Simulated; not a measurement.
# CoO: single point, phonons and relaxing cell and atoms, part 3 of 3

The task, for CoO: 4 runs in a chain (single point, phonons and relaxing cell and atoms).

DFT PBEsol+U, scalar-relativistic, plane waves, PAW. The steps go on from the part before.

### 5 Phonons

It takes the final geometry of step 4: starting moments are set anew.

input.yaml reads:

```yaml
crystal:
  lattice:
    - [2.1054269957, 2.1054269957, 4.2330227671]
    - [4.2330227671, 2.1054269957, 2.1054269957]
    - [2.1054269957, 4.2330227671, 2.1054269957]
  atoms:
    - { symbol: Co, position: [0.0, 0.0, 0.0], spin: 3.0 }
    - { symbol: Co, position: [0.5, 0.5, 0.5], spin: -3.0 }
    - { symbol: O, position: [0.25, 0.25, 0.25] }
    - { symbol: O, position: [0.75, 0.75, 0.75] }
magnetization:
  spin_polarized: true
scf:
  occupations: { method: gaussian, width: 0.02 }
output:
  populations: true
hamiltonian:
  hubbard: { sites: [{ species: Co, l: d, u_eff: 4.0 }] }
  xc: pbesol
phonons:
  method: fd
  supercell: [1, 1, 1]
  rigid_motions: translations
  eigenvectors: true
kpoints:
  mp_grid: { grid: [6, 6, 6] }
```

Started as:

```sh
$ dft run input.yaml --threads 4 --pin off --max-ram 8192MiB --backend cpu --events-out ev --progress --plain --runs-dir out
```

Output:

```text
Warning: RAYON_NUM_THREADS=4 ignored (pool sized by the plan → 4); use --threads N
Co: projections on atomic orbitals take those of the free atom [Ne] 3s2 3p6 3d7 4s2, of charge +0.00 (hamiltonian.pseudopotentials.projection_atoms); the dataset's partial waves leave at most 1.4e-6 of an orbital's norm unspanned inside its sphere
O: projections on atomic orbitals take those of the free atom [He] 2s2 2p4, of charge +0.00 (hamiltonian.pseudopotentials.projection_atoms); the dataset's partial waves leave at most 1.9e-8 of an orbital's norm unspanned inside its sphere
Engine: dft, x86_64-unknown-linux-gnu
Pseudopotentials: kind: paw
Pseudopotential: Co, paw, valence charge 17, recommended cutoff 420 eV (normal), Co.paw
Pseudopotential: O, paw, valence charge 6, recommended cutoff 420 eV (normal), O.paw
Functional definition: PBEsol
  exchange = pbesol_x
  correlation = pbesol_c
Crystal: 4 atoms, lattice volume = 38.223 Å³
Basis set: ecut = 420 eV, 707 PW (Γ), exchange–correlation on 72×72×72 points (8 copies of the dense FFT grid, shifted against one another)
Bands: 32, of which v1, the nominal top of the filled ones, is band 23 counted from 1 (22 counted from 0)
Symmetry: 12 space group operations
Space group: R-3m (ITA 166), of the structure as read, at distance tolerance 3.4e-5 Å
Magnetic group: BNS 166.102 (UNI 1332), of the structure as read, at distance tolerance 3.4e-5 Å
k-points: 32 of 216
Non-local potential: Co, projectors of the file, l = 0: 3, l = 1: 2, l = 2: 3, l = 3: 1
Non-local potential: O, projectors of the file, l = 0: 2, l = 1: 2, l = 2: 1
PAW form: soft (Blöchl's): semilocal exchange-correlation on the pseudo side does not see the compensation charge
PAW frozen core: Co, regenerated for the run's functional, and the local potential with it (the file was generated under x = pbe(κ = 0.804, μ = 0.2195149727645171), c = pbe(β = 0.06672455060314922))
PAW frozen core: O, regenerated for the run's functional, and the local potential with it (the file was generated under x = pbe(κ = 0.804, μ = 0.2195149727645171), c = pbe(β = 0.06672455060314922))
PAW one-centre angular grid: Co, 590 points (default); XC on 64 Gauss nodes
PAW one-centre angular grid: O, 110 points (default); XC on 64 Gauss nodes
Initial density: superposition of atomic densities (chi_scale 0.1, normalization cell, long waves kept (reshape's long-wave potential 0.00 eV rms))
Starting moments: Σ|m| = 6 μB on 2 of 4 sites
Starting magnetic order: antiferromagnet; a translation exchanges its spin sublattices: spin-degenerate at every k-point
Initial wavefunctions: pseudopotential atomic-orbital guess
Functional: x = pbesol(κ = 0.804, μ = 0.12345679012345678), c = pbesol(β = 0.046)
SCF 1 converged in 19 iterations: F = -11302.802948 eV  dr2 = 1.09e-9
Symmetry: 4 space group operations
k-points: 68 of 216
Initial density: read from a saved state, or passed on in memory by an earlier SCF of this step, an earlier step, the calling program or the single point that the run made first
Starting moments: Σ|m| = 6 μB on 2 of 4 sites; this step starts from the density that it was given
Initial wavefunctions: those read from a saved state, or passed on in memory by an earlier step or the calling program
a single point of the input's cell can leave the moments in the input for a lower state (scf.lower_state_search): this run first made a single point of its cell. This run's own SCFs start from the density of the state that the single point found, with the moments in the input. The single point stayed on the moments in the input.
iter 1 solved again at ethr=1.58e-8 eV; its pass at ethr=3.10e-3 eV (dr2=7.29e-6 eV) is discarded
SCF iter   1: F=—  HF=-11302.802946 eV  |F-HF|=—  |Δ(HF+E_count)|=         —  Δρ=1.39e-6 (↑1.39e-6 ↓1.39e-6)  dr2=1.57e-9  dr2_m=1.19e-10  M=0.000 μB ∫|m|=5.486 μB  β_m=0.30  ethr=1.58e-8  ⟨swp⟩=3.6  Hψ=6946  notcnv=0
preconditioner: auto → none  [insulator: Δε(μ)=2.436 eV  Ē_g=13.508 eV  σ=0.020 eV  W_gap=1.00  n_scr=16 (ndim 8)  ℏωp=32.9 eV  f_vac=0.000  D(μ)=0.00/eV (n_scr^D=0)  ε∞_Penn≈6.9]
SCF iter   2: F=—  HF=-11302.802948 eV  |F-HF|=—  |Δ(HF+E_count)|=   2.48e-6  Δρ=6.89e-7 (↑6.89e-7 ↓6.89e-7)  dr2=1.23e-10  dr2_m=1.16e-10  M=0.000 μB ∫|m|=5.486 μB  β_m=0.31  ethr=3.42e-12  ⟨swp⟩=3.1  Hψ=2067  notcnv=0
SCF iter   3: F=-11302.802948 eV  HF=-11302.802948 eV  |F-HF|=8.19e-11  |Δ(HF+E_count)|=  5.64e-11  Δρ=4.64e-7 (↑4.64e-7 ↓4.64e-7)  dr2=1.67e-11  dr2_m=5.97e-11  M=0.000 μB ∫|m|=5.486 μB  ethr=1.00e-12  ⟨swp⟩=4.4  Hψ=3202  notcnv=0
SCF 2 converged in 3 iterations: F = -11302.802948 eV  dr2 = 1.67e-11
Symmetry: 2 space group operations
k-points: 68 of 216 (time reversal used)
Initial density: handed on by an earlier stage of this run
Initial wavefunctions: those handed on with the density
iter 1 solved again at ethr=6.20e-8 eV; its pass at ethr=3.10e-3 eV (dr2=2.85e-5 eV) is discarded
SCF iter   1: F=—  HF=-11302.802927 eV  |F-HF|=—  |Δ(HF+E_count)|=         —  Δρ=4.44e-4 (↑4.22e-4 ↓4.44e-4)  dr2=5.08e-5  dr2_m=5.02e-7  M=0.000 μB ∫|m|=5.486 μB  β_m=0.30  ethr=6.20e-8  ⟨swp⟩=3.0  Hψ=18897  notcnv=0  defer=422
SCF iter   2: F=—  HF=-11302.802926 eV  |F-HF|=—  |Δ(HF+E_count)|=   3.67e-7  Δρ=3.02e-4 (↑2.89e-4 ↓3.02e-4)  dr2=2.01e-5  dr2_m=2.67e-7  M=0.000 μB ∫|m|=5.486 μB  β_m=0.53  ethr=6.20e-8  ⟨swp⟩=1.2  Hψ=4062  notcnv=0  defer=422
SCF iter   3: F=—  HF=-11302.802917 eV  |F-HF|=—  |Δ(HF+E_count)|=   9.84e-6  Δρ=9.47e-5 (↑9.47e-5 ↓9.03e-5)  dr2=8.84e-6  dr2_m=4.71e-8  M=0.000 μB ∫|m|=5.486 μB  β_m=0.43  ethr=4.36e-8  ⟨swp⟩=2.1  Hψ=6090  notcnv=0  defer=422
SCF iter   4: F=—  HF=-11302.802921 eV  |F-HF|=—  |Δ(HF+E_count)|=   4.17e-6  Δρ=3.64e-5 (↑3.16e-5 ↓3.64e-5)  dr2=3.37e-7  dr2_m=3.17e-8  M=0.000 μB ∫|m|=5.486 μB  β_m=0.54  ethr=1.92e-8  ⟨swp⟩=2.0  Hψ=5179  notcnv=0  defer=422
SCF iter   5: F=—  HF=-11302.802921 eV  |F-HF|=—  |Δ(HF+E_count)|=   6.22e-7  Δρ=5.34e-6 (↑5.12e-6 ↓5.34e-6)  dr2=4.59e-9  dr2_m=1.69e-9  M=0.000 μB ∫|m|=5.486 μB  β_m=0.59  ethr=7.33e-10  ⟨swp⟩=2.3  Hψ=5808  notcnv=0  defer=422
[... 7 lines left out ...]
SCF 3 converged in 12 iterations: F = -11302.802921 eV  dr2 = 6.12e-13
[... 13 lines left out ...]
SCF 4 converged in 12 iterations: F = -11302.802921 eV  dr2 = 5.92e-13
[... 2 lines left out ...]
preconditioner: auto → none  [insulator: Δε(μ)=2.434 eV  Ē_g=13.509 eV  σ=0.020 eV  W_gap=1.00  n_scr=16 (ndim 8)  ℏωp=32.9 eV  f_vac=0.000  D(μ)=0.00/eV (n_scr^D=0)  ε∞_Penn≈6.9]
[... 16 lines left out ...]
SCF iter  18: F=—  HF=-11302.802927 eV  |F-HF|=—  |Δ(HF+E_count)|=  7.28e-12  Δρ=1.73e-7 (↑1.58e-7 ↓1.73e-7)  dr2=2.67e-11  dr2_m=1.37e-12  M=0.000 μB ∫|m|=5.486 μB  β_m=0.53  ethr=1.00e-12  ⟨swp⟩=1.0  Hψ=3822  notcnv=0  defer=523
SCF iter  19: F=-11302.802927 eV  HF=-11302.802927 eV  |F-HF|=0.00e0  |Δ(HF+E_count)|=    0.00e0  Δρ=7.33e-8 (↑7.33e-8 ↓7.08e-8)  dr2=3.31e-12  dr2_m=5.09e-13  M=0.000 μB ∫|m|=5.486 μB  ethr=1.00e-12  ⟨swp⟩=4.0  Hψ=16779  notcnv=0
SCF 5 converged in 19 iterations: F = -11302.802927 eV  dr2 = 3.31e-12
iter 1 solved again at ethr=3.27e-12 eV; its pass at ethr=3.10e-3 eV (dr2=1.51e-9 eV) is discarded
SCF iter   1: F=—  HF=-11302.802927 eV  |F-HF|=—  |Δ(HF+E_count)|=         —  Δρ=1.63e-6 (↑1.63e-6 ↓1.61e-6)  dr2=8.30e-10  dr2_m=3.45e-10  M=0.000 μB ∫|m|=5.486 μB  β_m=0.30  ethr=3.27e-12  ⟨swp⟩=2.8  Hψ=17230  notcnv=0  defer=517
preconditioner: auto → none  [insulator: Δε(μ)=2.434 eV  Ē_g=13.508 eV  σ=0.020 eV  W_gap=1.00  n_scr=16 (ndim 8)  ℏωp=32.9 eV  f_vac=0.000  D(μ)=0.00/eV (n_scr^D=0)  ε∞_Penn≈6.9]
SCF iter   2: F=—  HF=-11302.802927 eV  |F-HF|=—  |Δ(HF+E_count)|=  1.69e-10  Δρ=1.01e-6 (↑1.01e-6 ↓1.01e-6)  dr2=2.12e-10  dr2_m=1.84e-10  M=0.000 μB ∫|m|=5.486 μB  β_m=0.40  ethr=1.80e-12  ⟨swp⟩=2.1  Hψ=5516  notcnv=0  defer=517
SCF iter   3: F=—  HF=-11302.802927 eV  |F-HF|=—  |Δ(HF+E_count)|=  2.11e-10  Δρ=6.82e-7 (↑6.82e-7 ↓6.73e-7)  dr2=9.19e-11  dr2_m=8.08e-11  M=0.000 μB ∫|m|=5.486 μB  β_m=0.61  ethr=1.00e-12  ⟨swp⟩=2.1  Hψ=5019  notcnv=0  defer=517
SCF iter   4: F=—  HF=-11302.802927 eV  |F-HF|=—  |Δ(HF+E_count)|=  1.80e-10  Δρ=2.00e-7 (↑2.00e-7 ↓2.00e-7)  dr2=2.16e-11  dr2_m=4.38e-12  M=0.000 μB ∫|m|=5.486 μB  β_m=0.59  ethr=1.00e-12  ⟨swp⟩=2.7  Hψ=5837  notcnv=0  defer=517
SCF iter   5: F=—  HF=-11302.802927 eV  |F-HF|=—  |Δ(HF+E_count)|=  9.09e-12  Δρ=1.15e-7 (↑1.15e-7 ↓1.13e-7)  dr2=2.95e-12  dr2_m=2.30e-12  M=0.000 μB ∫|m|=5.486 μB  β_m=0.80  ethr=1.00e-12  ⟨swp⟩=4.0  Hψ=16876  notcnv=0
SCF iter   6: F=—  HF=-11302.802927 eV  |F-HF|=—  |Δ(HF+E_count)|=  2.18e-11  Δρ=1.90e-7 (↑1.68e-7 ↓1.90e-7)  dr2=3.22e-11  dr2_m=7.44e-13  M=0.000 μB ∫|m|=5.486 μB  β_m=0.60  ethr=1.00e-12  ⟨swp⟩=5.0  Hψ=16104  notcnv=0  recentre
SCF iter   7: F=-11302.802927 eV  HF=-11302.802927 eV  |F-HF|=3.64e-12  |Δ(HF+E_count)|=  3.64e-12  Δρ=5.88e-8 (↑4.98e-8 ↓5.88e-8)  dr2=1.44e-12  dr2_m=4.19e-13  M=0.000 μB ∫|m|=5.486 μB  ethr=1.00e-12  ⟨swp⟩=4.0  Hψ=16734  notcnv=0
SCF 6 converged in 7 iterations: F = -11302.802927 eV  dr2 = 1.44e-12
SCF converged after 3 iterations
Magnetization: 0.0000 μB (23.0000 up, 23.0000 down)
Absolute magnetization: 5.4824 μB (∫|ρ↑−ρ↓|, with the PAW one-centre terms)
Spin contamination: 2.9001 ħ² per cell (⟨S²⟩ above its minimum at these occupations)
Per-site moments (μB) at R_I (Å): [(2.533126187869111, 0.8753530714677255), (-2.533126187869111, 0.8753530714677255), (-9.118317872022986e-16, 0.8753530714677255), (8.31063764734985e-16, 0.8753530714677255)]
Free energy (F): -11302.802948 eV
Harris-Foulkes:  -11302.802948 eV  (|F-HF|=8.19e-11)
Internal energy: -11302.802948 eV  (E = F + TS)
E sigma→0 (E₀):  -11302.802948 eV
Fermi energy:    13.981274 eV
--- Per-component energies (eV) ---
  E_band       = -631.302832
  E_kinetic    = 1233.926830
  E_local      = -6829.937938  (includes V_loc(G=0)·N_el)
  E_nonlocal   = 1033.032242
  E_hartree    = 2798.421636
  E_xc         = -452.869291
  E_vxc        = -584.977364  (∫ρ·V_xc dr)
  E_hubbard    = 1.370047  (on-site DFT+U / exact-exchange correction)
  E_vhub       = -26.495566  (the Hubbard potential's part of the band-sum identity)
  E_paw        = -3277.277810  (= ΣΔE_a)
  E_vpaw       = -1053.699264  (= ΣTr[D̂ρ^β])
  E_aug_tail   = 0.004994  (compensation charges beyond the density's cutoff)
  E_ewald      = -5809.921073
  E_core_change = 0.447414  (= ΣΔE_core)
  E_smearing   = -0.000000  (= −TS)
  E_closure    = -0.000000  (closes the sum)
  Σ components = -11302.802948   (vs F -11302.802948, Δ=0.00e0)
--- Forces (eV/Å), atoms counted from 1 ---
  atom   1  Co    -0.00000000    -0.00000000     0.00000000
  atom   2  Co     0.00000000     0.00000000     0.00000000
  atom   3  O      0.00000000     0.00000000     0.00000000
  atom   4  O     -0.00000000    -0.00000000    -0.00000000
  max |Σ_I F_I| component: 1.51e-28 eV/Å
--- Band table (eV; the first three rows and the last of 64) ---
  k-point 0 ↑: bands = ["-82.7589", "-79.6083", "-46.7543", "-45.8692", "-45.8692", "-43.3232", "-42.9586", "-42.9586", "-5.8759", "-4.5007", "5.5826", "7.3338", "7.3338", "9.0607", "9.4051", "9.4051", "11.1651", "11.1651", "11.2543", "11.2543", "11.2962", "11.7257", "11.7257", "15.1992", "15.6170", "16.8629", "16.8629", "18.9026", "23.9091", "27.3511", "27.3511", "30.4765"]
  k-point 1 ↑: bands = ["-82.7584", "-79.6077", "-46.7534", "-45.8767", "-45.8711", "-43.3221", "-42.9673", "-42.9608", "-5.6049", "-4.4843", "5.9970", "7.2824", "7.4204", "8.6265", "9.1296", "9.2069", "9.9518", "10.4279", "10.8473", "11.4407", "11.5157", "12.0617", "12.1430", "15.6431", "16.2673", "16.7800", "17.0895", "20.4399", "23.5685", "25.6237", "27.9144", "28.0081"]
  k-point 2 ↑: bands = ["-82.7576", "-79.6064", "-46.7515", "-45.8914", "-45.8748", "-43.3199", "-42.9847", "-42.9652", "-5.0031", "-4.4387", "6.5478", "7.1373", "7.4055", "7.4905", "8.5823", "9.1079", "9.1414", "10.3267", "10.4708", "11.5860", "11.7718", "11.8058", "12.4047", "15.7839", "16.4327", "16.6630", "19.5131", "22.3951", "22.9815", "24.0533", "25.3534", "26.9531"]
  k-point 31 ↓: bands = ["-82.7592", "-79.6081", "-46.7541", "-45.8692", "-45.8692", "-43.3234", "-42.9587", "-42.9587", "-5.2598", "-5.2380", "6.7555", "7.4797", "7.4797", "8.3850", "9.4895", "9.4895", "9.8703", "10.1727", "10.1727", "11.2429", "11.2429", "12.6462", "12.6462", "15.3561", "16.6248", "16.6248", "17.8110", "18.0564", "25.5139", "25.9266", "29.5337", "29.5337"]
Occupation matrices written to <dir>
--- Phonons: 4 displaced members + reference (amplitude 0.0025 Å, Σ member SCF iterations 50) ---
  symmetry images taken by strict's conditions (phonons.symmetry_images: auto; settled by no image being taken that strict refuses)
  ASR residual: 1.735e-4 → 0.000e0 eV/Å²; symmetrization residual: 9.989e-5 eV/Å²
  largest component of a force at the reference: 6.6e-14 eV/Å
  ASR residual per site (eV/Å²): 1.73e-4 9.89e-5 2.66e-5 2.66e-5
  Γ frequencies (cm⁻¹): 0.00 0.00 0.00 190.65 190.65 274.27 274.27 295.63 306.35 363.80 363.80 512.27
  density of states and harmonic sums: on the 24×24×24 q-mesh, interpolated from the force constants of a 1×1×1 supercell (no non-analytic term)
  largest difference from the sums on the solved wave vectors: F 4.25e-1 eV, S 6.83e-4 and C_V 2.58e-4 eV/K
  zero-point energy: 0.194459 eV/cell   skipped modes (ω ≤ 0): 3   left out of the sums: 1.81e-5 of the cell's modes: C_V's classical limit lies that fraction below 3 k_B per atom; for a crystal, a wire or a layer, F and S can be off by more, and a phonons.interpolated_qmesh denser along its periods is the remedy for the sampling
--- Löwdin populations: 4 sites ---
  site symbol       q [e]    m [muB]
     0     Co     15.8348     2.6250
     1     Co     15.8348    -2.6250
     2      O      7.0350    -0.0000
     3      O      7.0350    -0.0000
  spilling = 0.005660 (of n_electrons = 46.000000)
```

It took 26 s on 4 threads of Intel Xeon Platinum 8488C (Sapphire Rapids), shared host; peak memory 0.82 GiB.

The optical modes at Γ, the three translations left out (i: imaginary):

```
cm⁻¹   meV  modes
 191  23.6      2
 274  34.0      2
 296  36.7      1
 306  38.0      1
 364  45.1      2
 512  63.5      1
```

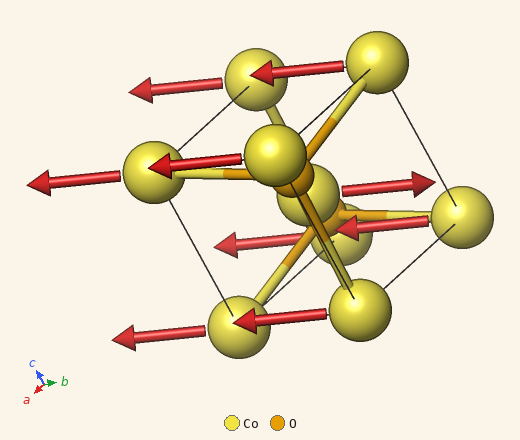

Displacements in the lowest optical mode (191 cm⁻¹), as red arrows in proportion to each atom's move. It is one member of a degenerate level, so its direction within the level is arbitrary.

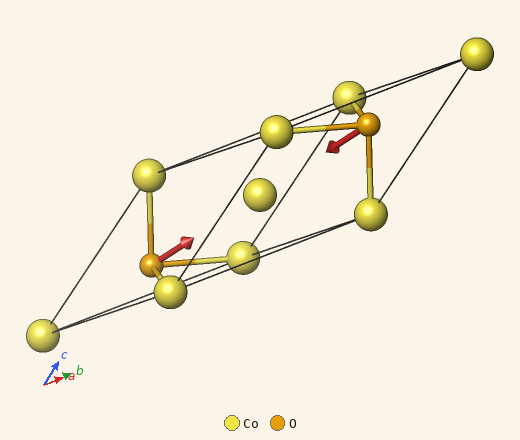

Displacements in the highest mode (512 cm⁻¹), as red arrows in proportion to each atom's move.

### 6 Results

This closing draws on all 3 parts.

```
step  volume (Å³/atom)  pressure (GPa)  energy above the lowest (meV/atom)  gap on the mesh (eV)  moment (μB/cell)  largest site moment (μB)   time
   2              9.66            -2.1                                 0.9                  2.36              0.00                      2.54  7.7 s
   4              9.56             0.0                                 0.0                  2.44              0.00                      2.53   13 s
```

```
                                          quantity                                                                       value
               relaxed cell, step 4 (conventional)  a = 3.009 Å, b = 3.009 Å, c = 7.313 Å, α = 90.00°, β = 90.00°, γ = 120.00°
optical modes at Γ (without the LO field) (step 3)                                                             186 to 505 cm⁻¹
optical modes at Γ (without the LO field) (step 5)                                                             191 to 512 cm⁻¹
```

**Reading.** No zone-centre mode (step 3) is imaginary. That tests stability at Γ alone. These are transverse frequencies: in a polar insulator the field of longitudinal modes, left out here, lifts some of them. All optical modes at Γ (step 5) are real. Other magnetic orders or occupations could lie lower; they were not searched in full.
